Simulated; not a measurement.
# CaZrN2: a trial structure relaxed

Aim: relax a trial structure of CaZrN2 and see where it ends, then test the end with a random kick.

Computed with an electronic-structure code (DFT PBE, scalar-relativistic, plane waves, PAW, unless a step's input says otherwise).

**1. Starting point**

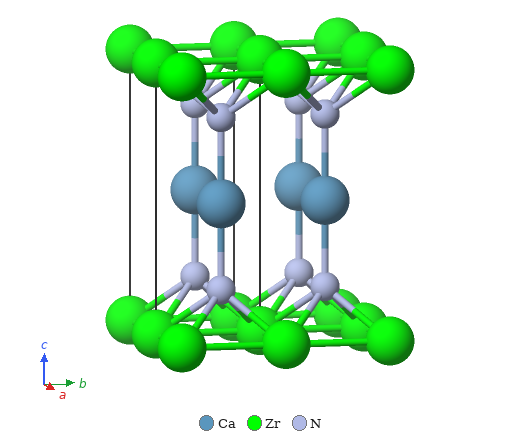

The starting structure, seen slightly off an axis (calcium blue, zirconium green, nitrogen light blue). 2×2×1 cells are drawn. Atoms on the faces are drawn again on the opposite ones.

As a file:

```xyz
4
Lattice="2.9560 0.0000 0.0000 0.0000 2.9560 0.0000 0.0000 0.0000 7.5446" Properties=species:S:1:pos:R:3 pbc="T T T"
Ca    1.4780    1.4780    3.7723
Zr    0.0000    0.0000    0.0000
N     1.4780    1.4780    1.3723
N     1.4780    1.4780    6.1723
```

A structure generator made this guess: random cell by space group and Wyckoff sites (P4/mmm, No. 123). Its size is a rough estimate.

**2. Probe: one point on a coarse mesh**

input.yaml reads:

```yaml
crystal:
  lattice:
    - [2.9559942, 0.0, 0.0]
    - [0.0, 2.9559942, 0.0]
    - [0.0, 0.0, 7.54455796]
  atoms:
    - { symbol: Ca, position: [0.5, 0.5, 0.5] }
    - { symbol: Zr, position: [0.0, 0.0, 0.0] }
    - { symbol: "N", position: [0.5, 0.5, 0.18189117] }
    - { symbol: "N", position: [0.5, 0.5, 0.81810883] }
basis:
  ecutwfc: 420
kpoints:
  mp_grid: { grid: [6, 6, 2] }
hamiltonian:
  xc: pbe
scf:
  occupations: { method: gaussian, width: 0.1 }
  lower_state_search: "off"
output:
  forces: true
  stress: true
  eigenvalues: true
```

Started as:

```bash
> dft run input.yaml --threads 1 --pin off --max-ram 2560MiB --backend cpu --events-out ev --progress --plain --runs-dir out
```

What it wrote, shortened:

```text
Warning: RAYON_NUM_THREADS=1 ignored (pool sized by the plan → 1); use --threads N
[...]
Pseudopotentials: kind: paw
Pseudopotential: Ca, paw, valence charge 10, recommended cutoff 420 eV (normal), Ca.paw
Pseudopotential: Zr, paw, valence charge 12, recommended cutoff 420 eV (normal), Zr.paw
Pseudopotential: N, paw, valence charge 5, recommended cutoff 420 eV (normal), N.paw
Functional definition: PBE
[...]
Crystal: 4 atoms, lattice volume = 65.924 Å³
Basis set: ecut = 420 eV, 1261 PW (Γ), exchange–correlation on 40×40×108 points (8 copies of the dense FFT grid, shifted against one another)
Bands: 20, of which v1, the nominal top of the filled ones, is band 16 counted from 1 (15 counted from 0)
Symmetry: 16 space group operations
[...]
Entropy (-TS):   -0.014663 eV (-3.666 meV/atom)
Fermi energy:    9.527085 eV
[...]
--- Forces (eV/Å), atoms counted from 1 ---
  atom   1  Ca    -0.00000000    -0.00000000    -0.00000000
  atom   2  Zr     0.00000000     0.00000000     0.00000000
  atom   3  N      0.00000000     0.00000000    -1.61453542
  atom   4  N     -0.00000000     0.00000000     1.61453542
[...]
--- Stress (GPa, compression-positive) ---
        0.792572       0.000000      -0.000000
        0.000000       0.792572       0.000000
       -0.000000       0.000000     -30.896479
  P = ⅓ Tr σ = -9.7704 GPa (-97.704 kbar)
--- Band table (eV; the first three rows and the last of 20) ---
  k-point 0: bands = ["-39.4935", "-31.4974", "-17.5108", "-16.9412", "-16.9412", "-12.2477", "-12.2171", "-12.2171", "-3.9859", "-2.6401", "4.9023", "8.0446", "8.2638", "8.8911", "8.9230", "8.9230", "9.8712", "9.8712", "10.7248", "11.8162"]
[...]
```

It took 2.9 s on 1 thread of Intel Xeon Platinum 8259CL at 2.50GHz (Skylake/Cascade Lake), shared host; peak memory 0.39 GiB.

From the probe: pressure -9.8 GPa, largest force 1.61 eV/Å, gap on this mesh none (metal). A cheap, loose relaxation comes first.

**3. Coarse relaxation**

Changes to input.yaml since step 2:

```diff
@@ -23 +23,6 @@
   eigenvalues: true
+relax:
+  adjacent_minimum: "off"
+  f_tol: 0.04
+  max_steps: 70
+  cell: { stress_tol: 0.4 }
```

Started as:

```bash
> dft run input.yaml --threads 1 --pin off --max-ram 2560MiB --backend cpu --events-out ev --progress --plain --runs-dir out
```

What it wrote:

```text
Warning: RAYON_NUM_THREADS=1 ignored (pool sized by the plan → 1); use --threads N
Engine: dft, x86_64-unknown-linux-gnu
[... 5 set-up lines as earlier in the session ...]
  parameter kappa = 0.804
  parameter beta = 0.06672455060314922
  exchange = pbe_x(kappa = kappa, mu = beta*pi^2/3)
  correlation = pbe_c(beta = beta)
Crystal: 4 atoms, lattice volume = 65.924 Å³
Basis set: ecut = 420 eV, 1261 PW (Γ), exchange–correlation on 40×40×108 points (8 copies of the dense FFT grid, shifted against one another)
Bands: 20, of which v1, the nominal top of the filled ones, is band 16 counted from 1 (15 counted from 0)
[... 1 set-up line as earlier in the session ...]
Space group: P4/mmm (ITA 123), of the structure as read, at distance tolerance 4.0e-5 Å
k-points: 20 of 72
Non-local potential: Ca, projectors of the file, l = 0: 3, l = 1: 2, l = 2: 2
Non-local potential: Zr, projectors of the file, l = 0: 3, l = 1: 2, l = 2: 2, l = 3: 2
Non-local potential: N, projectors of the file, l = 0: 2, l = 1: 2, l = 2: 1
PAW form: soft (Blöchl's): semilocal exchange-correlation on the pseudo side does not see the compensation charge
PAW one-centre angular grid: Ca, 110 points (default); XC on 64 Gauss nodes
PAW one-centre angular grid: Zr, 590 points (default); XC on 64 Gauss nodes
PAW one-centre angular grid: N, 110 points (default); XC on 64 Gauss nodes
Initial density: superposition of atomic densities (neutral atoms: chi_scale 0, normalization atom), corrected by the library's trained network
Initial wavefunctions: pseudopotential atomic-orbital guess
Functional: x = pbe(κ = 0.804, μ = 0.2195149727645171), c = pbe(β = 0.06672455060314922)
SCF iter   1: F=—  HF=-6768.301594 eV  |F-HF|=—  |Δ(HF+E_count)|=         —  Δρ=7.22e-3  dr2=4.70e-2  ethr=1.77e-3  ⟨swp⟩=6.1  Hψ=2140  notcnv=0
preconditioner: auto → Kerker (q_TF=auto, 2.419 Å⁻¹)  [metal: Δε(μ)=0.056 eV  Ē_g=6.282 eV  σ=0.100 eV  W_gap=0.30  n_scr=16 (ndim 8)  ℏωp=18.3 eV  f_vac=0.000  D(μ)=2.73/eV (n_scr^D=26)]
SCF iter   2: F=—  HF=-6768.296714 eV  |F-HF|=—  |Δ(HF+E_count)|=   4.88e-3  Δρ=3.05e-3  dr2=1.21e-2  ethr=1.47e-4  ⟨swp⟩=1.0  Hψ=560  notcnv=0
SCF iter   3: F=—  HF=-6768.295853 eV  |F-HF|=—  |Δ(HF+E_count)|=   8.61e-4  Δρ=1.04e-3  dr2=6.85e-4  ethr=3.79e-5  ⟨swp⟩=1.9  Hψ=458  notcnv=0
SCF iter   4: F=—  HF=-6768.295811 eV  |F-HF|=—  |Δ(HF+E_count)|=   4.20e-5  Δρ=3.60e-4  dr2=2.99e-4  ethr=2.14e-6  ⟨swp⟩=2.0  Hψ=520  notcnv=0
SCF iter   5: F=—  HF=-6768.295791 eV  |F-HF|=—  |Δ(HF+E_count)|=   2.03e-5  Δρ=1.14e-4  dr2=2.55e-5  ethr=9.33e-7  ⟨swp⟩=1.0  Hψ=400  notcnv=0
SCF iter   6: F=—  HF=-6768.295706 eV  |F-HF|=—  |Δ(HF+E_count)|=   8.48e-5  Δρ=3.01e-5  dr2=1.03e-6  ethr=7.95e-8  ⟨swp⟩=2.6  Hψ=582  notcnv=0
SCF iter   7: F=—  HF=-6768.295706 eV  |F-HF|=—  |Δ(HF+E_count)|=   2.77e-7  Δρ=7.77e-6  dr2=1.14e-7  ethr=3.23e-9  ⟨swp⟩=2.0  Hψ=519  notcnv=0
SCF iter   8: F=-6768.295706 eV  HF=-6768.295706 eV  |F-HF|=4.36e-9  |Δ(HF+E_count)|=   1.77e-8  Δρ=1.85e-6  dr2=7.98e-9  ethr=3.13e-10  ⟨swp⟩=3.9  Hψ=1224  notcnv=0
SCF 1 converged in 8 iterations: F = -6768.295706 eV  dr2 = 7.98e-9
relax step   1: F+E_penalty+E_count = -6768.29570622 eV  Δ(F+E_penalty+E_count) = +0.000e0 eV  max|allowed force component| = 1.615e0 eV/Å  Δτ_max = 0.0000 Å  P = -9.770 GPa  Ω = 65.924 Å³  (8 SCF iters, dr2 threshold 1.00e-7 eV, accepted)
Crystal: 4 atoms, lattice volume = 63.436 Å³
Basis set: ecut = 420 eV, 1203 PW (Γ), exchange–correlation on 40×40×108 points (8 copies of the dense FFT grid, shifted against one another)
Initial density: handed on by an earlier stage of this run
Initial wavefunctions: those handed on with the density
iter 1 solved again at ethr=6.16e-4 eV; its pass at ethr=3.10e-3 eV (dr2=1.97e-1 eV) is discarded
SCF iter   1: F=—  HF=-6769.083758 eV  |F-HF|=—  |Δ(HF+E_count)|=         —  Δρ=2.17e-2  dr2=1.99e-1  ethr=6.16e-4  ⟨swp⟩=1.0  Hψ=2614  notcnv=0
preconditioner: auto → Kerker (q_TF=auto, 2.434 Å⁻¹)  [metal: Δε(μ)=0.006 eV  Ē_g=6.682 eV  σ=0.100 eV  W_gap=0.03  n_scr=16 (ndim 8)  ℏωp=18.6 eV  f_vac=0.000  D(μ)=3.92/eV (n_scr^D=38)]
SCF iter   2: F=—  HF=-6769.054245 eV  |F-HF|=—  |Δ(HF+E_count)|=   2.95e-2  Δρ=1.00e-2  dr2=4.86e-2  ethr=6.16e-4  ⟨swp⟩=1.4  Hψ=410  notcnv=0
SCF iter   3: F=—  HF=-6769.046054 eV  |F-HF|=—  |Δ(HF+E_count)|=   8.19e-3  Δρ=1.17e-3  dr2=8.35e-4  ethr=1.52e-4  ⟨swp⟩=2.0  Hψ=497  notcnv=0
SCF iter   4: F=—  HF=-6769.046137 eV  |F-HF|=—  |Δ(HF+E_count)|=   8.26e-5  Δρ=2.90e-4  dr2=1.10e-4  ethr=2.61e-6  ⟨swp⟩=2.2  Hψ=508  notcnv=0
SCF iter   5: F=—  HF=-6769.046104 eV  |F-HF|=—  |Δ(HF+E_count)|=   3.30e-5  Δρ=1.13e-4  dr2=1.15e-5  ethr=3.43e-7  ⟨swp⟩=2.1  Hψ=483  notcnv=0
SCF iter   6: F=—  HF=-6769.046105 eV  |F-HF|=—  |Δ(HF+E_count)|=   1.29e-6  Δρ=3.99e-5  dr2=1.04e-6  ethr=3.61e-8  ⟨swp⟩=2.1  Hψ=525  notcnv=0
SCF iter   7: F=-6769.046105 eV  HF=-6769.046105 eV  |F-HF|=6.88e-9  |Δ(HF+E_count)|=   1.68e-8  Δρ=9.31e-6  dr2=5.57e-8  ethr=1.25e-9  ⟨swp⟩=5.2  Hψ=1719  notcnv=0
SCF 2 converged in 7 iterations: F = -6769.046105 eV  dr2 = 5.57e-8
relax step   2: F+E_penalty+E_count = -6769.04610520 eV  Δ(F+E_penalty+E_count) = -7.504e-1 eV  max|allowed force component| = 8.654e-1 eV/Å  Δτ_max = 0.0919 Å  P = -5.535 GPa  Ω = 63.436 Å³  energy of the carried Pulay correction = +4.607e-3 eV  (7 SCF iters, dr2 threshold 4.00e-7 eV, accepted)
Crystal: 4 atoms, lattice volume = 61.517 Å³
Basis set: ecut = 420 eV, 1191 PW (Γ), exchange–correlation on 40×40×108 points (8 copies of the dense FFT grid, shifted against one another)
iter 1 solved again at ethr=1.17e-3 eV; its pass at ethr=3.10e-3 eV (dr2=3.75e-1 eV) is discarded
SCF iter   1: F=—  HF=-6769.604339 eV  |F-HF|=—  |Δ(HF+E_count)|=         —  Δρ=1.88e-2  dr2=3.76e-1  ethr=1.17e-3  ⟨swp⟩=1.0  Hψ=2474  notcnv=0
preconditioner: auto → Kerker (q_TF=auto, 2.447 Å⁻¹)  [metal: Δε(μ)=0.034 eV  Ē_g=7.063 eV  σ=0.100 eV  W_gap=0.19  n_scr=16 (ndim 8)  ℏωp=18.9 eV  f_vac=0.000  D(μ)=3.58/eV (n_scr^D=38)]
SCF iter   2: F=—  HF=-6769.568427 eV  |F-HF|=—  |Δ(HF+E_count)|=   3.59e-2  Δρ=8.68e-3  dr2=7.13e-2  ethr=1.17e-3  ⟨swp⟩=1.7  Hψ=425  notcnv=0
SCF iter   3: F=—  HF=-6769.559145 eV  |F-HF|=—  |Δ(HF+E_count)|=   9.28e-3  Δρ=1.40e-3  dr2=7.62e-4  ethr=2.23e-4  ⟨swp⟩=1.1  Hψ=419  notcnv=0
SCF iter   4: F=—  HF=-6769.559194 eV  |F-HF|=—  |Δ(HF+E_count)|=   4.94e-5  Δρ=3.44e-4  dr2=9.08e-5  ethr=2.38e-6  ⟨swp⟩=2.1  Hψ=623  notcnv=0
SCF iter   5: F=—  HF=-6769.559041 eV  |F-HF|=—  |Δ(HF+E_count)|=   1.53e-4  Δρ=1.01e-4  dr2=6.17e-6  ethr=2.84e-7  ⟨swp⟩=1.8  Hψ=433  notcnv=0
SCF iter   6: F=-6769.559043 eV  HF=-6769.559043 eV  |F-HF|=5.81e-8  |Δ(HF+E_count)|=   1.53e-6  Δρ=2.01e-5  dr2=3.68e-7  ethr=1.25e-9  ⟨swp⟩=3.6  Hψ=1727  notcnv=0
the search or the solves at the SCF's close seem to have found levels that the self-consistency loop had missed (the run counts 1). By its estimate they hold under 1e-12 electrons; where the run keeps them, the occupations were computed again with them
SCF 3 converged in 6 iterations: F = -6769.559043 eV  dr2 = 3.68e-7
relax step   3: F+E_penalty+E_count = -6769.55904294 eV  Δ(F+E_penalty+E_count) = -5.129e-1 eV  max|allowed force component| = 6.817e-1 eV/Å  Δτ_max = 0.0525 Å  P = -2.689 GPa  Ω = 61.517 Å³  energy of the carried Pulay correction = +8.284e-3 eV  (6 SCF iters, dr2 threshold 4.00e-7 eV, accepted)
[... from here on, the SCF cycles and remarks between the steps are left out ...]
relax step   4: F+E_penalty+E_count = -6769.95784879 eV  Δ(F+E_penalty+E_count) = -3.988e-1 eV  max|allowed force component| = 1.447e0 eV/Å  Δτ_max = 0.0663 Å  P = +0.254 GPa  Ω = 60.186 Å³  energy of the carried Pulay correction = +1.090e-2 eV  (9 SCF iters, dr2 threshold 4.00e-7 eV, accepted)
relax step   5: F+E_penalty+E_count = -6770.98888083 eV  Δ(F+E_penalty+E_count) = -1.031e0 eV  max|allowed force component| = 1.920e0 eV/Å  Δτ_max = 0.1752 Å  P = -0.930 GPa  Ω = 59.852 Å³  energy of the carried Pulay correction = +1.157e-2 eV  (8 SCF iters, dr2 threshold 4.00e-7 eV, accepted)
relax step   6: F+E_penalty+E_count = -6770.25983667 eV  Δ(F+E_penalty+E_count) = +7.290e-1 eV  max|allowed force component| = 9.973e0 eV/Å  Δτ_max = 0.1911 Å  P = +14.050 GPa  Ω = 58.886 Å³  energy of the carried Pulay correction = +1.351e-2 eV  (7 SCF iters, dr2 threshold 4.00e-7 eV, rejected (line search))
relax step   7: F+E_penalty+E_count = -6771.12233139 eV  Δ(F+E_penalty+E_count) = -1.335e-1 eV  max|allowed force component| = 7.452e-1 eV/Å  Δτ_max = 0.0456 Å  P = -1.192 GPa  Ω = 60.393 Å³  energy of the carried Pulay correction = +1.049e-2 eV  (11 SCF iters, accepted)
relax step   8: F+E_penalty+E_count = -6771.14068475 eV  Δ(F+E_penalty+E_count) = -1.835e-2 eV  max|allowed force component| = 1.873e-1 eV/Å  Δτ_max = 0.0264 Å  P = +0.461 GPa  Ω = 60.047 Å³  energy of the carried Pulay correction = +1.118e-2 eV  (7 SCF iters, dr2 threshold 4.00e-7 eV, accepted)
relax step   9: F+E_penalty+E_count = -6771.14142520 eV  Δ(F+E_penalty+E_count) = -7.404e-4 eV  max|allowed force component| = 1.198e-2 eV/Å  Δτ_max = 0.0055 Å  P = -0.027 GPa  Ω = 60.169 Å³  energy of the carried Pulay correction = +1.093e-2 eV  (6 SCF iters, dr2 threshold 4.00e-7 eV, accepted)
relax step  10: F+E_penalty+E_count = -6771.16221381 eV  Δ(F+E_penalty+E_count) = -2.079e-2 eV  max|allowed force component| = 7.015e-3 eV/Å  Δτ_max = 0.0000 Å  P = +0.356 GPa  Ω = 60.169 Å³  stress off target by 5.96e-1 GPa  SCF on the basis re-selected at this cell (its energy is not comparable with the rows above)  (7 SCF iters)
relax step  11: F+E_penalty+E_count = -6771.16231720 eV  Δ(F+E_penalty+E_count) = -1.034e-4 eV  max|allowed force component| = 1.328e-2 eV/Å  Δτ_max = 0.0002 Å  P = +0.111 GPa  Ω = 60.288 Å³  energy of the carried Pulay correction = -3.030e-4 eV  (6 SCF iters, dr2 threshold 4.00e-7 eV, accepted)
iter 1 solved again at ethr=1.48e-6 eV; its pass at ethr=3.10e-3 eV (dr2=4.72e-4 eV) is discarded
SCF iter   1: F=—  HF=-6771.162277 eV  |F-HF|=—  |Δ(HF+E_count)|=         —  Δρ=2.05e-5  dr2=4.02e-8  ethr=1.48e-6  ⟨swp⟩=2.7  Hψ=2931  notcnv=0
eigensolver tolerance schedule: the retry pair's looser diagonalisation over-reported the residual by 11728.93 of it (diagonalisation noise at an unbounded share of the residual, at the tolerance the schedule requests for it); recorded, not acted on — ethr = c·dr2/N_el stays at c = 1.0e-1
preconditioner: auto → none  [insulator: Δε(μ)=0.182 eV  Ē_g=13.259 eV  σ=0.100 eV  W_gap=0.60  n_scr=16 (ndim 8)  ℏωp=22.4 eV  f_vac=0.000  D(μ)=2.96/eV (n_scr^D=36)  ε∞_Penn≈3.9]
SCF iter   2: F=—  HF=-6771.162580 eV  |F-HF|=—  |Δ(HF+E_count)|=   3.03e-4  Δρ=1.01e-5  dr2=2.47e-8  ethr=1.26e-10  ⟨swp⟩=3.0  Hψ=936  notcnv=0
SCF iter   3: F=—  HF=-6771.162580 eV  |F-HF|=—  |Δ(HF+E_count)|=   3.20e-8  Δρ=6.35e-6  dr2=4.90e-9  ethr=7.70e-11  ⟨swp⟩=1.6  Hψ=428  notcnv=0
SCF iter   4: F=—  HF=-6771.162580 eV  |F-HF|=—  |Δ(HF+E_count)|=   2.03e-8  Δρ=2.78e-6  dr2=3.22e-9  ethr=1.53e-11  ⟨swp⟩=2.0  Hψ=589  notcnv=0
iter 5 did not close the SCF: its close was put off for the readings that it lacked (scf_convergence_deferred on its scf_iter line)
SCF iter   5: F=-6771.162580 eV  HF=-6771.162580 eV  |F-HF|=3.55e-11  |Δ(HF+E_count)|=   4.17e-9  Δρ=4.98e-7  dr2=9.93e-11  ethr=1.01e-11  ⟨swp⟩=2.5  Hψ=578  notcnv=0
SCF iter   6: F=-6771.162580 eV  HF=-6771.162580 eV  |F-HF|=5.46e-12  |Δ(HF+E_count)|=  9.09e-11  Δρ=1.08e-7  dr2=2.15e-12  ethr=1.00e-12  ⟨swp⟩=2.0  Hψ=1107  notcnv=0
SCF 12 converged in 6 iterations: F = -6771.162580 eV  dr2 = 2.15e-12
relax step  12: F+E_penalty+E_count = -6771.16258042 eV  Δ(F+E_penalty+E_count) = -2.632e-4 eV  max|allowed force component| = 1.329e-2 eV/Å  Δτ_max = 0.0000 Å  P = +0.119 GPa  Ω = 60.288 Å³  stress off target by 2.63e-1 GPa  SCF on the basis re-selected at this cell (its energy is not comparable with the rows above)  (6 SCF iters)
basis re-selected at this cell: Δ(F+E_penalty+E_count) = -2.632e-4 eV, ΔP = +0.009 GPa vs the last step (what re-selecting the basis moved, of the pressure what is left beyond the Pulay correction that the steps carried, after the strain that the cell walked since its last selection, with what the two solves' SCF thresholds leave and, on support functions, any second-order correction that the steps lacked; it is no measure of the basis error at this ecutwfc). This SCF's stress stands 2.63e-1 GPa from its target on what of the cell is left free (relax.cell.stress_tol is 4.00e-1 GPa) and its largest allowed force component is 1.33e-2 eV/Å (relax.f_tol is 4.00e-2 eV/Å): within both
SCF converged after 6 iterations
Free energy (F): -6771.162580 eV
Harris-Foulkes:  -6771.162580 eV  (|F-HF|=5.46e-12)
Internal energy: -6771.147757 eV  (E = F + TS)
E sigma→0 (E₀):  -6771.155169 eV
Entropy (-TS):   -0.014824 eV (-3.706 meV/atom)
Fermi energy:    11.679311 eV
--- Per-component energies (eV) ---
  E_band       = -211.830272
  E_kinetic    = 875.975013
  E_local      = -1953.792233  (includes V_loc(G=0)·N_el)
  E_nonlocal   = 233.801937
  E_hartree    = 665.724506
  E_xc         = -421.081763
  E_vxc        = -517.672515  (∫ρ·V_xc dr)
  E_paw        = -4065.754391  (= ΣΔE_a)
  E_vpaw       = -181.591706  (= ΣTr[D̂ρ^β])
  E_aug_tail   = 0.000210  (compensation charges beyond the density's cutoff)
  E_ewald      = -2106.021036
  E_smearing   = -0.014824  (= −TS)
  E_closure    = 0.000000  (closes the sum)
  Σ components = -6771.162580   (vs F -6771.162580, Δ=0.00e0)
--- Forces (eV/Å), atoms counted from 1 ---
  atom   1  Ca    -0.00000000    -0.00000000     0.00000000
  atom   2  Zr     0.00000000     0.00000000     0.00000000
  atom   3  N      0.00000000     0.00000000    -0.01328585
  atom   4  N     -0.00000000    -0.00000000     0.01328585
  max |Σ_I F_I| component: 5.20e-18 eV/Å
--- Stress (GPa, compression-positive) ---
        0.047883      -0.000000      -0.000000
       -0.000000       0.047883       0.000000
       -0.000000       0.000000       0.262610
  P = ⅓ Tr σ = 0.1195 GPa (1.195 kbar)
--- Band table (eV; the first three rows and the last of 20) ---
  k-point 0: bands = ["-37.7322", "-29.0692", "-15.7061", "-15.6106", "-15.6106", "-10.1830", "-9.9431", "-9.9431", "-8.2482", "0.4612", "4.6040", "7.0035", "7.0035", "9.5982", "9.7623", "9.9447", "9.9447", "13.4251", "14.0583", "14.3225"]
  k-point 1: bands = ["-37.7322", "-29.0693", "-15.7012", "-15.6105", "-15.6105", "-10.3117", "-9.9434", "-9.9434", "-8.0128", "-0.1688", "5.6910", "6.9450", "6.9450", "9.6329", "9.7369", "10.1182", "10.1182", "12.9443", "13.2839", "14.3287"]
  k-point 2: bands = ["-37.7173", "-29.0544", "-15.8514", "-15.6825", "-15.5858", "-10.1686", "-10.0796", "-9.9313", "-7.9338", "0.4113", "4.7336", "5.9647", "6.4008", "9.6780", "10.0672", "10.2005", "10.7274", "13.5648", "14.4359", "14.7081"]
  k-point 19: bands = ["-37.6174", "-28.9525", "-16.1401", "-16.1401", "-15.5369", "-10.3892", "-10.3892", "-10.1488", "-7.8907", "0.3886", "5.8869", "5.8869", "6.7948", "7.6461", "7.6461", "11.4957", "13.1706", "14.6752", "14.6752", "15.7573"]
--- Relaxed structure (10 steps of the walk, 9 accepted, 2 SCFs on fresh bases) ---
  F+E_penalty+E_count = -6771.16258042 eV   max|allowed force component| = 1.329e-2 eV/Å   (the final SCF, on the basis selected at the relaxed cell)
  cell:  # Å, volume = 60.2879 Å³
    - [3.19056642799096, 9.864955224861298e-34, -3.769820748807798e-33]
    - [1.2683513860535955e-33, 3.19056642799096, 4.580157782971317e-34]
    - [-8.94726319436821e-33, 1.16898963670403e-33, 5.922354885432158]
  atoms:
    - { symbol: Ca, position: [0.5, 0.5, 0.5] }
    - { symbol: Zr, position: [2.8901656903696655e-33, 1.9296596818350098e-33, 4.598608653214739e-19] }
    - { symbol: N, position: [0.5, 0.5, 0.1218984858425052] }
    - { symbol: N, position: [0.5, 0.5, 0.8781015141574947] }
```

It took 37 s on 1 thread of Intel Xeon Platinum 8259CL at 2.50GHz (Skylake/Cascade Lake), shared host; peak memory 0.38 GiB.

The steps of the relaxation:

| step | E - E(step 1) (eV/cell) | largest force component (eV/Å) | pressure (GPa) | volume (Å³) |
| --- | --- | --- | --- | --- |
| 1 | 0.0000 | 1.6145 | -9.77 | 65.92 |
| 2 | -0.7504 | 0.8654 | -5.54 | 63.44 |
| 3 | -1.2633 | 0.6817 | -2.69 | 61.52 |
| 4 | -1.6621 | 1.4468 | 0.25 | 60.19 |
| 5 | -2.6932 | 1.9199 | -0.93 | 59.85 |
| 6 | -1.9641 | 9.9725 | 14.05 | 58.89 |
| 7 | -2.8266 | 0.7452 | -1.19 | 60.39 |
| 8 | -2.8450 | 0.1873 | 0.46 | 60.05 |
| 9 | -2.8457 | 0.0120 | -0.03 | 60.17 |
| 10 | -2.8665 | 0.0070 | 0.36 | 60.17 |
| 11 | -2.8666 | 0.0133 | 0.11 | 60.29 |
| 12 | -2.8669 | 0.0133 | 0.12 | 60.29 |

Step 1 is the start. Steps 10, 12 each repeat the geometry before them on a plane-wave basis chosen anew, so the energy can jump there without any move. Step 6 was tried and not accepted.

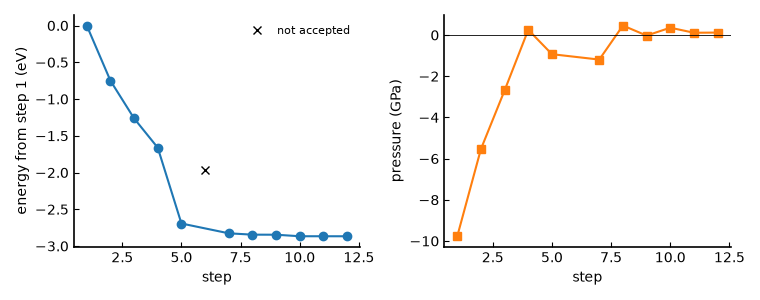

Energy and pressure along the relaxation.

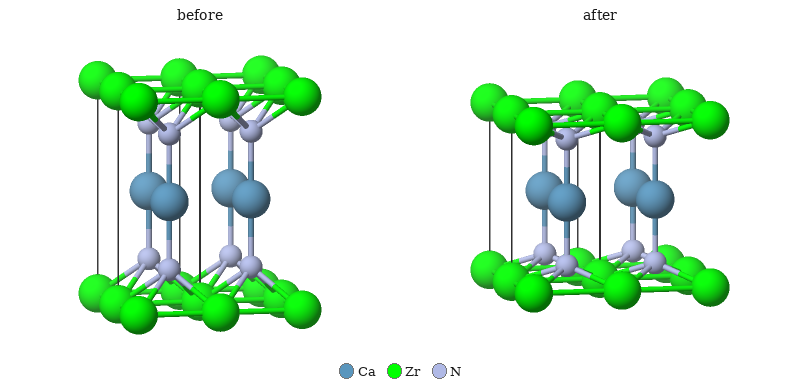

The structure before (left) and after (right) the relaxation, drawn at the same scale.

|  | before | after | change |
| --- | --- | --- | --- |
| a (Å) | 2.956 | 3.191 | +7.9 % |
| b (Å) | 2.956 | 3.191 | +7.9 % |
| c (Å) | 7.545 | 5.922 | -21.5 % |
| volume (Å³/atom) | 16.48 | 15.07 | -8.5 % |
| shortest distance (Å) | 2.400 | 1.444 | -39.8 % |
| space group (0.01 Å) | P4/mmm | P4/mmm | same |

Forces and stress were held to the start's 16 operations: a distortion of lower symmetry was not tested.

(Part 1 of 3 ends here.)
